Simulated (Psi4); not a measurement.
**Single-point calculation, with input and output: SnHCl₂F**

SnHCl₂F, SMILES [F][SnH]([Cl])[Cl], computed with B3LYP/def2-TZVP, RKS, core potentials def2 (Psi4 1.11).

The geometry comes from this level: PBE0-D4/def2-TZVP.

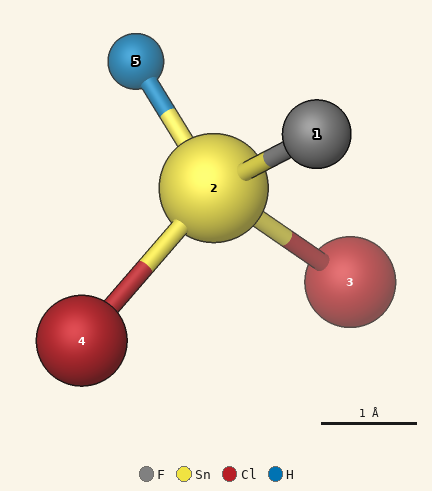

Fig. 1: The input geometry (ball-and-stick view, seen at a tilt; atoms are numbered from 1 in the order of the input). Sticks mark near contacts.

## Results in brief

- outcome: converged
- total energy: −1235.436597 hartree
- basis functions: 161
- HOMO: −9.32 eV
- LUMO: −2.51 eV
- dipole moment: 2.49 D
- hardware: 1 thread of Intel Xeon (Sapphire Rapids), 16 GiB of memory available, shared host
- wall time: 7.5 s
- peak memory: 0.66 GiB

## Input (calc.dat)
```
memory 1600 MB

molecule {
  0 1
  F      0.182700    -0.375200     1.832200
  Sn     0.123500     0.094300    -0.009000
  Cl     0.495900    -1.857900    -1.151200
  Cl    -2.030200     0.775900    -0.398000
  H      1.277800     1.289200    -0.315400
  symmetry c1
}

set globals {
  basis def2-TZVP
  scf_type df
  orbital_optimizer_package ooo
}

e, wfn = energy("b3lyp", return_wfn=True)
print_variables()
```

Run as:
```bash
psi4 -n 1 calc.dat calc.out
```

## What the program printed
```
Psi4 1.11 release

   => Loading Basis Set <=

    Name: DEF2-TZVP
    Role: ORBITAL
    Keyword: BASIS

    !!!  WARNING: ECP capability is in beta. Please check occupations closely.  !!!

         ---------------------------------------------------------
                                   SCF
                              RKS Reference
                        1 Threads,   1525 MiB Core
         ---------------------------------------------------------

  ==> Geometry <==

    Molecular point group: c1
    Full point group: C1

    Geometry (in Angstrom), charge = 0, multiplicity = 1:

       Center              X                  Y                   Z               Mass
    ------------   -----------------  -----------------  -----------------  -----------------
         F            0.345133211619    -0.220999238598     1.931138491821    18.998403162730
         SN           0.285933211619     0.248500761402     0.089938491821   119.902201630000
         CL           0.658333211619    -1.703699238598    -1.052261508179    34.968852682000
         CL          -1.867766788381     0.930100761402    -0.299061508179    34.968852682000
         H            1.440233211619     1.443400761402    -0.216461508179     1.007825032230

  Running in c1 symmetry.

  Rotational constants: A =      0.10253  B =      0.06104  C =      0.04510 [cm^-1]
  Rotational constants: A =   3073.65903  B =   1829.79128  C =   1352.06164 [MHz]
  Nuclear repulsion =  331.119979334287336

  Charge       = 0
  Multiplicity = 1
  Electrons    = 66
  Nalpha       = 33
  Nbeta        = 33

  ==> Algorithm <==

  SCF Algorithm Type is DF.
  DIIS enabled.
  MOM disabled.
  Fractional occupation disabled.
  Guess Type is SAD.
  Energy threshold   = 1.00e-06
  Density threshold  = 1.00e-06
  Integral threshold = 1.00e-12

  ==> Primary Basis <==

  Basis Set: DEF2-TZVP
    Blend: DEF2-TZVP
    Number of shells: 57
    Number of basis functions: 161
    Number of Cartesian functions: 185
    Spherical Harmonics?: true
    Max angular momentum: 3

  Core potential: DEF2-TZVP
    Number of shells: 4
    Number of ECP primitives: 18
    Number of ECP core electrons: 28
    Max angular momentum: 3

  ==> DFT Potential <==

   => LibXC <=

    Version 7.1.2

   => Composite Functional: B3LYP <=

    B3LYP Hyb-GGA Exchange-Correlation Functional

    Deriv               =              1
    GGA                 =           TRUE
    Meta                =          FALSE

    Exchange Hybrid     =           TRUE
    MP2 Hybrid          =          FALSE

   => Exchange Functionals <=

    0.0800   Slater exchange
    0.7200         Becke 88

   => Exact (HF) Exchange <=

    0.2000               HF

   => Correlation Functionals <=

    0.1900   Vosko, Wilk & Nusair (VWN5_RPA)
    0.8100   Lee, Yang & Parr

   => LibXC Density Thresholds  <==

    XC_HYB_GGA_XC_B3LYP:  1.00E-15

   => Molecular Quadrature <=

    Radial Scheme          =       TREUTLER
    Pruning Scheme         =           NONE
    Nuclear Scheme         =       TREUTLER

    Blocking Scheme        =         OCTREE
    BS radius alpha        =              1
    Pruning alpha          =              1
    Radial Points          =             75
    Spherical Points       =            302
    Total Points           =         108406
    Total Blocks           =            914
    Max Points             =            256
    Max Functions          =            149
    Weights Tolerance      =       1.00E-15

   => Loading Basis Set <=

    Name: (DEF2-TZVP AUX)
    Role: JKFIT
    Keyword: DF_BASIS_SCF

  ==> Integral Setup <==

  DFHelper Memory: AOs need 0.112 GiB; user supplied 0.782 GiB.
  SCF_SUBTYPE=INCORE selected. In-core MEM_DF algorithm will be used.
  Using in-core AOs.

  ==> MemDFJK: Density-Fitted J/K Matrices <==

    J tasked:                   Yes
    K tasked:                   Yes
    wK tasked:                   No
    Memory [MiB]:               800
    Algorithm:                 Core
    Schwarz Cutoff:           1E-12
    Mask sparsity (%):       5.8717
    Fitting Condition:        1E-10

   => Auxiliary Basis Set <=

  Basis Set: (DEF2-TZVP AUX)
    Blend: DEF2-UNIVERSAL-JKFIT
    Number of shells: 153
    Number of basis functions: 569
    Number of Cartesian functions: 732
    Spherical Harmonics?: true
    Max angular momentum: 5

  Cached 100.0% of DFT collocation blocks in 0.335 [GiB].

  Minimum eigenvalue in the overlap matrix is 3.8678962760E-03.
  Reciprocal condition number of the overlap matrix is 8.8509943972E-04.
    Using symmetric orthogonalization.

  ==> Pre-Iterations <==

  SCF Guess: Superposition of Atomic Densities via on-the-fly atomic UHF (no occupation information).

 WARNING: Atomic UHF is not converging! Try casting from a smaller basis or call Rob at CCMST.
   -------------------------
    Irrep   Nso     Nmo
   -------------------------
     A        161     161
   -------------------------
    Total     161     161
   -------------------------

  ==> Iterations <==

                           Total Energy        Delta E     RMS |[F,P]|

   @DF-RKS iter SAD: -1234.05594784709456   -1.23406e+03   0.00000e+00
   @DF-RKS iter   1: -1235.18119626699740   -1.23518e+03   5.17880e-03 ADIIS+DIIS
   @DF-RKS iter   2: -1235.18119626699740    0.00000e+00   7.01859e-03 EDIIS+DIIS
   @DF-RKS iter   3: -1235.41107515575231   -2.29879e-01   1.77272e-03 EDIIS+DIIS
   @DF-RKS iter   4: -1235.43570416849502   -2.46290e-02   3.21320e-04 ADIIS+DIIS
   @DF-RKS iter   5: -1235.43633187768410   -6.27709e-04   1.52863e-04 ADIIS+DIIS
   @DF-RKS iter   6: -1235.43658623669012   -2.54359e-04   2.78816e-05 DIIS
   @DF-RKS iter   7: -1235.43659587109846   -9.63441e-06   1.21675e-05 DIIS
   @DF-RKS iter   8: -1235.43659732326046   -1.45216e-06   2.83129e-06 DIIS
   @DF-RKS iter   9: -1235.43659743270382   -1.09443e-07   3.91356e-07 Converged
  Energy and wave function converged.

  ==> Post-Iterations <==

   Electrons on quadrature grid:
      Ntotal   =   65.9999494612 ; deviation = -5.054e-05

    Orbital Energies [Eh]
    ---------------------

    Doubly Occupied:

       1A   -101.538229     2A   -101.538191     3A    -24.661731
       4A     -9.471147     5A     -9.471116     6A     -7.230699
       7A     -7.230667     8A     -7.224958     9A     -7.224926
      10A     -7.224835    11A     -7.224804    12A     -5.176445
      13A     -3.518840    14A     -3.517745    15A     -3.515543
      16A     -1.180404    17A     -1.106816    18A     -1.103131
      19A     -1.098697    20A     -1.098395    21A     -1.074392
      22A     -0.840861    23A     -0.824569    24A     -0.553746
      25A     -0.439119    26A     -0.431551    27A     -0.428265
      28A     -0.390293    29A     -0.389235    30A     -0.354857
      31A     -0.347277    32A     -0.346090    33A     -0.342514

    Virtual:

      34A     -0.092396    35A     -0.032810    36A     -0.021934
      37A      0.042774    38A      0.072126    39A      0.092207
      40A      0.095456    41A      0.124708    42A      0.173504
      43A      0.178593    44A      0.198350    45A      0.206112
      46A      0.239999    47A      0.285610    48A      0.328461
      49A      0.331961    50A      0.332156    51A      0.345602
      52A      0.350117    53A      0.401695    54A      0.402467
      55A      0.423219    56A      0.444712    57A      0.450242
      58A      0.463808    59A      0.482077    60A      0.497498
      61A      0.498264    62A      0.523667    63A      0.556871
      64A      0.612771    65A      0.630994    66A      0.657427
      67A      0.697898    68A      0.737821    69A      0.764031
      70A      0.794519    71A      0.837705    72A      0.866342
      73A      0.904600    74A      0.916601    75A      0.924467
      76A      0.955792    77A      0.993766    78A      1.006311
      79A      1.019780    80A      1.060489    81A      1.064184
      82A      1.145832    83A      1.261899    84A      1.280900
      85A      1.630281    86A      1.638409    87A      1.721546
      88A      1.723165    89A      1.739721    90A      1.750030
      91A      1.787592    92A      1.801204    93A      1.833180
      94A      1.841789    95A      1.869490    96A      1.877240
      97A      1.963441    98A      1.971754    99A      1.998086
     100A      2.033064   101A      2.034872   102A      2.045372
     103A      2.051379   104A      2.063247   105A      2.063458
     106A      2.063772   107A      2.079216   108A      2.088969
     109A      2.104154   110A      2.107788   111A      2.115017
     112A      2.166257   113A      2.174508   114A      2.195677
     115A      2.196799   116A      2.216376   117A      2.226518
     118A      2.242696   119A      2.250414   120A      2.281322
     121A      2.504708   122A      2.507744   123A      2.527685
     124A      2.528946   125A      2.549768   126A      2.582148
     127A      2.607878   128A      2.658182   129A      2.770527
     130A      2.801928   131A      3.254025   132A      3.268547
     133A      3.422851   134A      3.826972   135A      4.003245
     136A      6.872352   137A      6.874763   138A      6.878978
     139A      6.879706   140A      6.886698   141A      6.888175
     142A      6.900963   143A      8.280667   144A      8.284506
     145A      8.434589   146A      8.435763   147A      8.693984
     148A     10.660347   149A     10.660751   150A     10.686242
     151A     10.690325   152A     10.860485   153A     10.873153
     154A     24.876808   155A     24.920095   156A     36.433603
     157A     36.849112   158A     36.856373   159A     36.864331
     160A     56.810415   161A    112.839803

    Final Occupation by Irrep:
              A
    DOCC [    33 ]
    NA   [    33 ]
    NB   [    33 ]

  @DF-RKS Final Energy: -1235.43659743271019

   => Energetics <=

    Nuclear Repulsion Energy =            331.1199793342873363
    One-Electron Energy =               -2447.8310957471890106
    Two-Electron Energy =                 950.3577492948400049
    DFT Exchange-Correlation Energy =     -69.0832303146482758
    Empirical Dispersion Energy =           0.0000000000000000
    VV10 Nonlocal Energy =                  0.0000000000000000
    Total Energy =                      -1235.4365974327101867

Computation Completed

Properties will be evaluated at   0.000000,   0.000000,   0.000000 [a0]

Properties computed using the SCF density matrix

 Multipole Moments:

 ------------------------------------------------------------------------------------
     Multipole            Electronic (a.u.)      Nuclear  (a.u.)        Total (a.u.)
 ------------------------------------------------------------------------------------

 L = 1.  Multiply by 2.5417464519 to convert [e a0] to [Debye]
 Dipole X            :         18.8986974          -18.3745782            0.5241192
 Dipole Y            :         16.2011069          -15.5519731            0.6491338
 Dipole Z            :          6.7250035           -7.2377636           -0.5127600
 Magnitude           :                                                    0.9792846

 ------------------------------------------------------------------------------------

	total time  =          7 seconds =       0.12 minutes

  Variable Map:
  ----------------------------------------------------------------------------
  "CURRENT ENERGY"              =>   -1235.436597432710
  "CURRENT REFERENCE ENERGY"    =>   -1235.436597432710
  "DFT FUNCTIONAL TOTAL ENERGY" =>   -1235.436597432710
  "DFT TOTAL ENERGY"            =>   -1235.436597432710
  "DFT VV10 ENERGY"             =>       0.000000000000
  "DFT XC ENERGY"               =>     -69.083230314648
  "GRID ELECTRONS ALPHA"        =>      32.999974730582
  "GRID ELECTRONS BETA"         =>      32.999974730582
  "GRID ELECTRONS TOTAL"        =>      65.999949461165
  "NUCLEAR REPULSION ENERGY"    =>     331.119979334287
  "ONE-ELECTRON ENERGY"         =>   -2447.831095747189
  "SCF ITERATION ENERGY"        =>   -1235.436597432710
  "SCF ITERATIONS"              =>       9.000000000000
  "SCF TOTAL ENERGY"            =>   -1235.436597432710
  "TWO-ELECTRON ENERGY"         =>     950.357749294840
  "XC GRID RADIAL POINTS"       =>      75.000000000000
  "XC GRID SPHERICAL POINTS"    =>     302.000000000000
  "XC GRID TOTAL POINTS"        =>  108406.000000000000

  Array Variable Map:
  ----------------------------------------------------------------------------
  "CURRENT DIPOLE"              =>       0.524119177528 ... -0.512760035885 1 by 3
  "SCF DIPOLE"                  =>       0.524119177528 ... -0.512760035885 1 by 3
  "SCF TOTAL ENERGIES"          =>   -1235.436597432710 ... -1235.436597432710 1 by 1

    Psi4 run time: 0:00:06.60
```

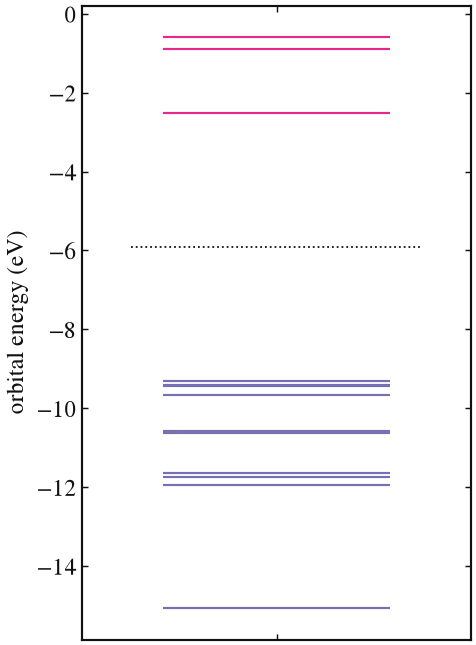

Fig. 2: Orbital energies near the frontier; the dotted line parts filled from empty levels, and levels within 0.02 eV of each other stand side by side. Highest filled −9.32 eV, lowest empty −2.51 eV, 6.81 eV apart.
